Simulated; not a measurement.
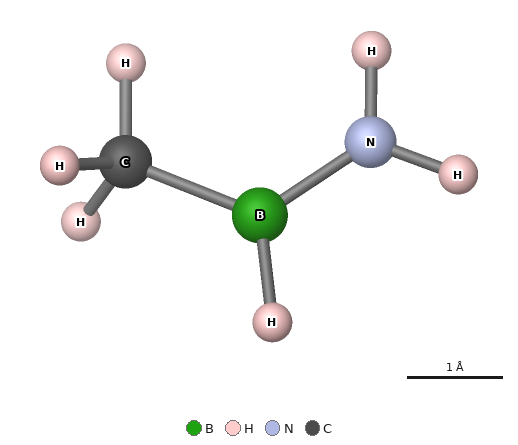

**Figure 1.** The input geometry (ball-and-stick view, seen at a tilt).

# CH6BN: molecular dynamics (part 1 of 3)

The run: molecular dynamics of CH6BN. Method and program: RKS PBE/def2-mTZVP.

It belongs to a series of runs on one base structure; here: dynamics from the start.

## The program's output
```
Engine: dft, aarch64-unknown-linux-gnu
Functional definition: PBE
  parameter kappa = 0.804
  parameter beta = 0.06672455060314922
  exchange = pbe_x(kappa = kappa, mu = beta*pi^2/3)
  correlation = pbe_c(beta = beta)
760 factors; their error is unknown
mean field evaluation 1: about -3284.1291 eV, gradient 8.4e1 eV
mean field evaluation 2: about -3255.1231 eV, gradient 1.3e2 eV
mean field evaluation 4: about -3298.2669 eV, gradient 1.4e1 eV
mean field evaluation 8: about -3298.7275 eV, gradient 9.8e-2 eV
mean field evaluation 16: about -3298.6880 eV, gradient 2.8e-5 eV
mean field -3298.68799141 eV, -121.2245477532 hartree, gradient 2.8e-5 eV, S^2 0.000000; 0 other end points of the search recorded, 0 dependent functions left out
the calculation of the forces begins
reference -3298.68803137 eV, -121.2245492218 hartree; 12, 12 occupied and 63, 63 virtual orbitals, 760 factors
md step     0: t =     0.00 fs  T =   444.4 K  F+E_penalty+E_count = -3298.68799141 eV  E_kin = 0.517040 eV  (26 SCF iters)
these checks for a lower state are left out or cut short: starts, cluster_reference, orbital_swaps, neighbouring_geometries, increment
760 factors; their error is unknown
mean field -3298.68496870 eV, -121.2244366707 hartree, gradient 2.6e-5 eV, S^2 0.000000; 0 other end points of the search recorded, 0 dependent functions left out
the calculation of the forces begins
reference -3298.68500867 eV, -121.2244381397 hartree; 12, 12 occupied and 63, 63 virtual orbitals, 760 factors
md step     1: t =     0.25 fs  T =   446.8 K  F+E_penalty+E_count = -3298.68496870 eV  E_kin = 0.519736 eV  (30 SCF iters)
[... from here on the SCF iterations and repeated set-up lines of each step are left out, up to the last step ...]
md step     2: t =     0.50 fs  T =   435.5 K  F+E_penalty+E_count = -3298.67608819 eV  E_kin = 0.506610 eV  (30 SCF iters)
md step     3: t =     0.75 fs  T =   446.6 K  F+E_penalty+E_count = -3298.66182704 eV  E_kin = 0.519527 eV  (30 SCF iters)
md step     4: t =     1.00 fs  T =   437.9 K  F+E_penalty+E_count = -3298.64255125 eV  E_kin = 0.509468 eV  (30 SCF iters)
md step     5: t =     1.25 fs  T =   441.8 K  F+E_penalty+E_count = -3298.61964083 eV  E_kin = 0.513981 eV  (30 SCF iters)
md step     6: t =     1.50 fs  T =   397.3 K  F+E_penalty+E_count = -3298.59576171 eV  E_kin = 0.462224 eV  (30 SCF iters)
md step     7: t =     1.75 fs  T =   362.0 K  F+E_penalty+E_count = -3298.57359829 eV  E_kin = 0.421104 eV  (30 SCF iters)
md step     8: t =     2.00 fs  T =   332.9 K  F+E_penalty+E_count = -3298.55342017 eV  E_kin = 0.387266 eV  (30 SCF iters)
md step     9: t =     2.25 fs  T =   326.5 K  F+E_penalty+E_count = -3298.53491605 eV  E_kin = 0.379813 eV  (30 SCF iters)
md step    10: t =     2.50 fs  T =   296.4 K  F+E_penalty+E_count = -3298.51837363 eV  E_kin = 0.344829 eV  (29 SCF iters)
md step    11: t =     2.75 fs  T =   278.9 K  F+E_penalty+E_count = -3298.50461449 eV  E_kin = 0.324509 eV  (30 SCF iters)
md step    12: t =     3.00 fs  T =   262.5 K  F+E_penalty+E_count = -3298.49165371 eV  E_kin = 0.305373 eV  (30 SCF iters)
md step    13: t =     3.25 fs  T =   265.3 K  F+E_penalty+E_count = -3298.47806198 eV  E_kin = 0.308649 eV  (30 SCF iters)
md step    14: t =     3.50 fs  T =   257.5 K  F+E_penalty+E_count = -3298.46425438 eV  E_kin = 0.299604 eV  (30 SCF iters)
md step    15: t =     3.75 fs  T =   252.4 K  F+E_penalty+E_count = -3298.44940083 eV  E_kin = 0.293676 eV  (30 SCF iters)
md step    16: t =     4.00 fs  T =   254.8 K  F+E_penalty+E_count = -3298.43343043 eV  E_kin = 0.296400 eV  (30 SCF iters)
md step    17: t =     4.25 fs  T =   245.3 K  F+E_penalty+E_count = -3298.41700336 eV  E_kin = 0.285345 eV  (46 SCF iters)
md step    18: t =     4.50 fs  T =   228.7 K  F+E_penalty+E_count = -3298.40117273 eV  E_kin = 0.266060 eV  (30 SCF iters)
md step    19: t =     4.75 fs  T =   226.4 K  F+E_penalty+E_count = -3298.38562914 eV  E_kin = 0.263373 eV  (30 SCF iters)
md step    20: t =     5.00 fs  T =   219.8 K  F+E_penalty+E_count = -3298.37072941 eV  E_kin = 0.255696 eV  (30 SCF iters)
md step    21: t =     5.25 fs  T =   196.7 K  F+E_penalty+E_count = -3298.35828473 eV  E_kin = 0.228846 eV  (30 SCF iters)
md step    22: t =     5.50 fs  T =   175.3 K  F+E_penalty+E_count = -3298.34788440 eV  E_kin = 0.203877 eV  (30 SCF iters)
md step    23: t =     5.75 fs  T =   161.3 K  F+E_penalty+E_count = -3298.33973467 eV  E_kin = 0.187622 eV  (30 SCF iters)
md step    24: t =     6.00 fs  T =   153.5 K  F+E_penalty+E_count = -3298.33396288 eV  E_kin = 0.178593 eV  (30 SCF iters)
md step    25: t =     6.25 fs  T =   162.1 K  F+E_penalty+E_count = -3298.32960186 eV  E_kin = 0.188543 eV  (30 SCF iters)
md step    26: t =     6.50 fs  T =   153.2 K  F+E_penalty+E_count = -3298.32589691 eV  E_kin = 0.178166 eV  (30 SCF iters)
md step    27: t =     6.75 fs  T =   150.4 K  F+E_penalty+E_count = -3298.32273057 eV  E_kin = 0.174994 eV  (30 SCF iters)
md step    28: t =     7.00 fs  T =   167.8 K  F+E_penalty+E_count = -3298.31982192 eV  E_kin = 0.195257 eV  (30 SCF iters)
md step    29: t =     7.25 fs  T =   179.6 K  F+E_penalty+E_count = -3298.31620822 eV  E_kin = 0.208917 eV  (30 SCF iters)
md step    30: t =     7.50 fs  T =   176.5 K  F+E_penalty+E_count = -3298.31241106 eV  E_kin = 0.205350 eV  (30 SCF iters)
md step    31: t =     7.75 fs  T =   176.2 K  F+E_penalty+E_count = -3298.30971976 eV  E_kin = 0.204944 eV  (30 SCF iters)
md step    32: t =     8.00 fs  T =   180.8 K  F+E_penalty+E_count = -3298.30722744 eV  E_kin = 0.210344 eV  (30 SCF iters)
md step    33: t =     8.25 fs  T =   169.0 K  F+E_penalty+E_count = -3298.30392753 eV  E_kin = 0.196620 eV  (30 SCF iters)
md step    34: t =     8.50 fs  T =   164.7 K  F+E_penalty+E_count = -3298.29959007 eV  E_kin = 0.191585 eV  (30 SCF iters)
md step    35: t =     8.75 fs  T =   163.3 K  F+E_penalty+E_count = -3298.29499163 eV  E_kin = 0.190008 eV  (30 SCF iters)
md step    36: t =     9.00 fs  T =   155.4 K  F+E_penalty+E_count = -3298.29148617 eV  E_kin = 0.180800 eV  (30 SCF iters)
md step    37: t =     9.25 fs  T =   162.6 K  F+E_penalty+E_count = -3298.28962214 eV  E_kin = 0.189154 eV  (30 SCF iters)
md step    38: t =     9.50 fs  T =   172.3 K  F+E_penalty+E_count = -3298.28833790 eV  E_kin = 0.200432 eV  (30 SCF iters)
md step    39: t =     9.75 fs  T =   183.5 K  F+E_penalty+E_count = -3298.28776950 eV  E_kin = 0.213516 eV  (30 SCF iters)
md step    40: t =    10.00 fs  T =   182.0 K  F+E_penalty+E_count = -3298.28958851 eV  E_kin = 0.211757 eV  (31 SCF iters)
md step    41: t =    10.25 fs  T =   182.0 K  F+E_penalty+E_count = -3298.29367367 eV  E_kin = 0.211725 eV  (29 SCF iters)
md step    42: t =    10.50 fs  T =   192.9 K  F+E_penalty+E_count = -3298.30027560 eV  E_kin = 0.224434 eV  (29 SCF iters)
md step    43: t =    10.75 fs  T =   200.2 K  F+E_penalty+E_count = -3298.30995269 eV  E_kin = 0.232944 eV  (30 SCF iters)
md step    44: t =    11.00 fs  T =   215.3 K  F+E_penalty+E_count = -3298.32194911 eV  E_kin = 0.250498 eV  (30 SCF iters)
md step    45: t =    11.25 fs  T =   226.5 K  F+E_penalty+E_count = -3298.33450852 eV  E_kin = 0.263545 eV  (30 SCF iters)
md step    46: t =    11.50 fs  T =   218.7 K  F+E_penalty+E_count = -3298.34626503 eV  E_kin = 0.254381 eV  (31 SCF iters)
md step    47: t =    11.75 fs  T =   212.9 K  F+E_penalty+E_count = -3298.35755618 eV  E_kin = 0.247680 eV  (31 SCF iters)
md step    48: t =    12.00 fs  T =   224.0 K  F+E_penalty+E_count = -3298.36898095 eV  E_kin = 0.260612 eV  (47 SCF iters)
md step    49: t =    12.25 fs  T =   248.9 K  F+E_penalty+E_count = -3298.37955145 eV  E_kin = 0.289568 eV  (31 SCF iters)
md step    50: t =    12.50 fs  T =   264.3 K  F+E_penalty+E_count = -3298.38867253 eV  E_kin = 0.307441 eV  (31 SCF iters)
md step    51: t =    12.75 fs  T =   279.0 K  F+E_penalty+E_count = -3298.39699033 eV  E_kin = 0.324532 eV  (31 SCF iters)
md step    52: t =    13.00 fs  T =   287.3 K  F+E_penalty+E_count = -3298.40417687 eV  E_kin = 0.334190 eV  (31 SCF iters)
md step    53: t =    13.25 fs  T =   312.7 K  F+E_penalty+E_count = -3298.40965101 eV  E_kin = 0.363808 eV  (31 SCF iters)
md step    54: t =    13.50 fs  T =   312.3 K  F+E_penalty+E_count = -3298.41293419 eV  E_kin = 0.363318 eV  (31 SCF iters)
md step    55: t =    13.75 fs  T =   313.5 K  F+E_penalty+E_count = -3298.41486514 eV  E_kin = 0.364677 eV  (31 SCF iters)
md step    56: t =    14.00 fs  T =   284.0 K  F+E_penalty+E_count = -3298.41622741 eV  E_kin = 0.330369 eV  (31 SCF iters)
md step    57: t =    14.25 fs  T =   301.3 K  F+E_penalty+E_count = -3298.41717005 eV  E_kin = 0.350509 eV  (31 SCF iters)
md step    58: t =    14.50 fs  T =   302.8 K  F+E_penalty+E_count = -3298.41796278 eV  E_kin = 0.352208 eV  (31 SCF iters)
md step    59: t =    14.75 fs  T =   319.0 K  F+E_penalty+E_count = -3298.41849822 eV  E_kin = 0.371144 eV  (31 SCF iters)
md step    60: t =    15.00 fs  T =   329.1 K  F+E_penalty+E_count = -3298.41916280 eV  E_kin = 0.382904 eV  (31 SCF iters)
md step    61: t =    15.25 fs  T =   362.1 K  F+E_penalty+E_count = -3298.41978448 eV  E_kin = 0.421243 eV  (31 SCF iters)
md step    62: t =    15.50 fs  T =   334.7 K  F+E_penalty+E_count = -3298.42007107 eV  E_kin = 0.389340 eV  (31 SCF iters)
md step    63: t =    15.75 fs  T =   319.4 K  F+E_penalty+E_count = -3298.42054419 eV  E_kin = 0.371606 eV  (31 SCF iters)
md step    64: t =    16.00 fs  T =   333.5 K  F+E_penalty+E_count = -3298.42114348 eV  E_kin = 0.387945 eV  (31 SCF iters)
md step    65: t =    16.25 fs  T =   362.0 K  F+E_penalty+E_count = -3298.42166231 eV  E_kin = 0.421132 eV  (31 SCF iters)
md step    66: t =    16.50 fs  T =   358.8 K  F+E_penalty+E_count = -3298.42223048 eV  E_kin = 0.417461 eV  (31 SCF iters)
md step    67: t =    16.75 fs  T =   334.0 K  F+E_penalty+E_count = -3298.42380504 eV  E_kin = 0.388578 eV  (31 SCF iters)
md step    68: t =    17.00 fs  T =   338.8 K  F+E_penalty+E_count = -3298.42628371 eV  E_kin = 0.394116 eV  (31 SCF iters)
md step    69: t =    17.25 fs  T =   310.7 K  F+E_penalty+E_count = -3298.42933386 eV  E_kin = 0.361415 eV  (31 SCF iters)
md step    70: t =    17.50 fs  T =   348.5 K  F+E_penalty+E_count = -3298.43380275 eV  E_kin = 0.405450 eV  (31 SCF iters)
md step    71: t =    17.75 fs  T =   372.2 K  F+E_penalty+E_count = -3298.43928805 eV  E_kin = 0.432978 eV  (31 SCF iters)
md step    72: t =    18.00 fs  T =   366.7 K  F+E_penalty+E_count = -3298.44432953 eV  E_kin = 0.426642 eV  (31 SCF iters)
md step    73: t =    18.25 fs  T =   363.7 K  F+E_penalty+E_count = -3298.44813404 eV  E_kin = 0.423157 eV  (31 SCF iters)
md step    74: t =    18.50 fs  T =   360.5 K  F+E_penalty+E_count = -3298.45037901 eV  E_kin = 0.419348 eV  (31 SCF iters)
md step    75: t =    18.75 fs  T =   386.0 K  F+E_penalty+E_count = -3298.45042937 eV  E_kin = 0.449001 eV  (31 SCF iters)
md step    76: t =    19.00 fs  T =   392.6 K  F+E_penalty+E_count = -3298.44826378 eV  E_kin = 0.456727 eV  (31 SCF iters)
md step    77: t =    19.25 fs  T =   404.7 K  F+E_penalty+E_count = -3298.44515030 eV  E_kin = 0.470782 eV  (31 SCF iters)
md step    78: t =    19.50 fs  T =   426.8 K  F+E_penalty+E_count = -3298.44052052 eV  E_kin = 0.496565 eV  (31 SCF iters)
md step    79: t =    19.75 fs  T =   403.9 K  F+E_penalty+E_count = -3298.43387515 eV  E_kin = 0.469865 eV  (47 SCF iters)
md step    80: t =    20.00 fs  T =   396.6 K  F+E_penalty+E_count = -3298.42597704 eV  E_kin = 0.461403 eV  (31 SCF iters)
md step    81: t =    20.25 fs  T =   449.4 K  F+E_penalty+E_count = -3298.41658426 eV  E_kin = 0.522836 eV  (30 SCF iters)
md step    82: t =    20.50 fs  T =   428.9 K  F+E_penalty+E_count = -3298.40629343 eV  E_kin = 0.498911 eV  (31 SCF iters)
md step    83: t =    20.75 fs  T =   434.1 K  F+E_penalty+E_count = -3298.39480111 eV  E_kin = 0.504974 eV  (31 SCF iters)
md step    84: t =    21.00 fs  T =   413.8 K  F+E_penalty+E_count = -3298.38143821 eV  E_kin = 0.481405 eV  (31 SCF iters)
md step    85: t =    21.25 fs  T =   406.3 K  F+E_penalty+E_count = -3298.36732954 eV  E_kin = 0.472708 eV  (31 SCF iters)
md step    86: t =    21.50 fs  T =   407.8 K  F+E_penalty+E_count = -3298.35331530 eV  E_kin = 0.474422 eV  (31 SCF iters)
md step    87: t =    21.75 fs  T =   421.6 K  F+E_penalty+E_count = -3298.33928545 eV  E_kin = 0.490409 eV  (31 SCF iters)
md step    88: t =    22.00 fs  T =   396.6 K  F+E_penalty+E_count = -3298.32495113 eV  E_kin = 0.461401 eV  (31 SCF iters)
md step    89: t =    22.25 fs  T =   385.1 K  F+E_penalty+E_count = -3298.31048480 eV  E_kin = 0.447955 eV  (31 SCF iters)
md step    90: t =    22.50 fs  T =   368.6 K  F+E_penalty+E_count = -3298.29614000 eV  E_kin = 0.428797 eV  (31 SCF iters)
md step    91: t =    22.75 fs  T =   364.5 K  F+E_penalty+E_count = -3298.28147507 eV  E_kin = 0.424068 eV  (31 SCF iters)
md step    92: t =    23.00 fs  T =   360.0 K  F+E_penalty+E_count = -3298.26679158 eV  E_kin = 0.418800 eV  (31 SCF iters)
md step    93: t =    23.25 fs  T =   354.8 K  F+E_penalty+E_count = -3298.25389011 eV  E_kin = 0.412754 eV  (30 SCF iters)
md step    94: t =    23.50 fs  T =   352.6 K  F+E_penalty+E_count = -3298.24353679 eV  E_kin = 0.410146 eV  (31 SCF iters)
md step    95: t =    23.75 fs  T =   334.6 K  F+E_penalty+E_count = -3298.23445221 eV  E_kin = 0.389226 eV  (30 SCF iters)
md step    96: t =    24.00 fs  T =   329.8 K  F+E_penalty+E_count = -3298.22734901 eV  E_kin = 0.383618 eV  (31 SCF iters)
md step    97: t =    24.25 fs  T =   349.0 K  F+E_penalty+E_count = -3298.22061139 eV  E_kin = 0.405966 eV  (31 SCF iters)
md step    98: t =    24.50 fs  T =   327.7 K  F+E_penalty+E_count = -3298.21233283 eV  E_kin = 0.381283 eV  (31 SCF iters)
md step    99: t =    24.75 fs  T =   364.4 K  F+E_penalty+E_count = -3298.20461253 eV  E_kin = 0.423906 eV  (30 SCF iters)
these checks for a lower state are left out or cut short: starts, cluster_reference, orbital_swaps, neighbouring_geometries, increment
760 factors; their error is unknown
mean field -3298.19709116 eV, -121.2065075020 hartree, gradient 7.8e-6 eV, S^2 0.000000; 0 other end points of the search recorded, 0 dependent functions left out
the calculation of the forces begins
reference -3298.19713105 eV, -121.2065089679 hartree; 12, 12 occupied and 63, 63 virtual orbitals, 760 factors
760 factors; their error is unknown
mean field evaluation 800: about -3253.6533 eV, gradient 1.3e2 eV
mean field -3298.19709116 eV, -121.2065075020 hartree, gradient 7.8e-6 eV, S^2 0.000000; 1 other end points of the search recorded, 0 dependent functions left out
the calculation of the forces begins
reference -3298.19713105 eV, -121.2065089679 hartree; 12, 12 occupied and 63, 63 virtual orbitals, 760 factors
md step   100: t =    25.00 fs  T =   348.1 K  F+E_penalty+E_count = -3298.19709116 eV  E_kin = 0.404937 eV  (48 SCF iters)
```

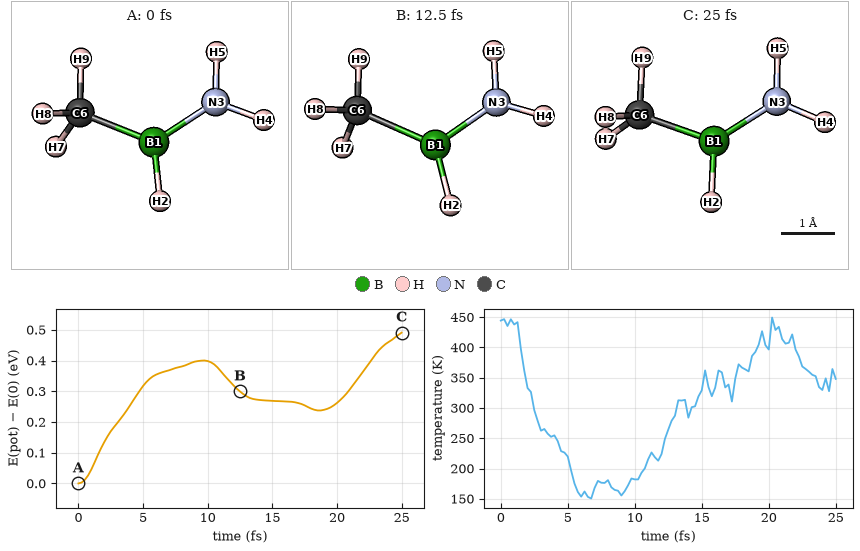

**Figure 2.** Frames of the molecular dynamics (ball-and-stick, seen at a tilt) above the curves, on which the letters mark them. The trajectory kept here has 101 frames over 25 fs. The temperature starts at 444 K, ranges from 150 to 449 K and averages 356 K over the second half. The potential energy ends 0.491 eV above its first value. After an unweighted best fit of the last frame on the first, the root-mean-square displacement is 0.13 Å.

```
Total energy: -3298.19713105 eV, -121.2065089679 hartree
Atom 0 at     0.090236    -0.121832    -0.051230 Å, force    -0.946455    -1.669428    -0.328757 eV/Å
Atom 1 at    -0.021488    -0.505819     1.120363 Å, force     0.776501     0.213478    -0.499723 eV/Å
Atom 2 at     1.314464     0.016272    -0.762551 Å, force    -0.325898     0.150961     1.109671 eV/Å
Atom 3 at     2.209707    -0.191658    -0.313468 Å, force    -0.133515     0.335383    -0.062256 eV/Å
Atom 4 at     1.413186     0.562523    -1.615414 Å, force    -0.091449    -0.324277    -0.213444 eV/Å
Atom 5 at    -1.329026    -0.025287    -0.795789 Å, force     1.094675     1.699556    -0.068794 eV/Å
Atom 6 at    -2.095596    -0.788221    -0.919947 Å, force     0.450118    -0.769242    -0.060293 eV/Å
Atom 7 at    -1.867719     0.705626    -0.216031 Å, force    -0.652242     0.725847     0.830475 eV/Å
Atom 8 at    -1.188563     0.550029    -1.718434 Å, force    -0.171735    -0.362278    -0.706879 eV/Å
Dipole moment:     0.280291     0.169380    -0.161284 e Å
```

## Trajectory as extended XYZ (Å, eV, eV/Å), 48 of the 101 frames kept, from step=0 to step=100
```
9
Properties=species:S:1:pos:R:3:forces:R:3 step=0 time_fs=0.0 energy=-3298.68799 temperature=444.4
B     0.0347   -0.1574   -0.0738    0.0040  -0.0026   0.0099
H     0.0685   -0.4849    1.0884    0.0014   0.0023   0.0007
N     1.2683   -0.0215   -0.7233   -0.0068  -0.0015  -0.0002
H     2.1633   -0.1815   -0.2681   -0.0014  -0.0015  -0.0022
H     1.3615    0.2476   -1.7011    0.0018   0.0032  -0.0028
C    -1.3331    0.1022   -0.8095    0.0004  -0.0003  -0.0039
H    -1.9808   -0.7898   -0.7603   -0.0007  -0.0010  -0.0003
H    -1.9037    0.8993   -0.3025   -0.0013   0.0000  -0.0003
H    -1.2389    0.3859   -1.8704    0.0027   0.0015  -0.0008
9
Properties=species:S:1:pos:R:3:forces:R:3 step=2 time_fs=0.5 energy=-3298.67609 temperature=435.5
B     0.0411   -0.1605   -0.0724   -0.4410   0.1741  -0.1171
H     0.0808   -0.4816    1.0820   -0.0107  -0.0639   0.1907
N     1.2659   -0.0223   -0.7216   -0.1048   0.2146  -0.8146
H     2.1546   -0.1705   -0.2775    0.4769  -0.1172   0.2942
H     1.3680    0.2477   -1.7089   -0.1197  -0.0912   0.3830
C    -1.3365    0.1054   -0.8100    0.1588  -0.1712  -0.1192
H    -1.9762   -0.7966   -0.7530    0.0499   0.0825  -0.0692
H    -1.9245    0.8964   -0.3169    0.0473   0.0451   0.0424
H    -1.2308    0.3832   -1.8789   -0.0567  -0.0728   0.2098
```

Run time: the PBE/def2-mTZVP dynamics run behind this (9 atoms in its input) took 2.3 min on one thread of Arm Neoverse V2, with a peak memory of 0.12 GiB. Launch command: `dft run input.yaml --threads 1 --pin off --max-ram 2048MiB --backend cpu --events-out ev --progress --plain --runs-dir out`. The host was shared with other jobs. The program was a development build.
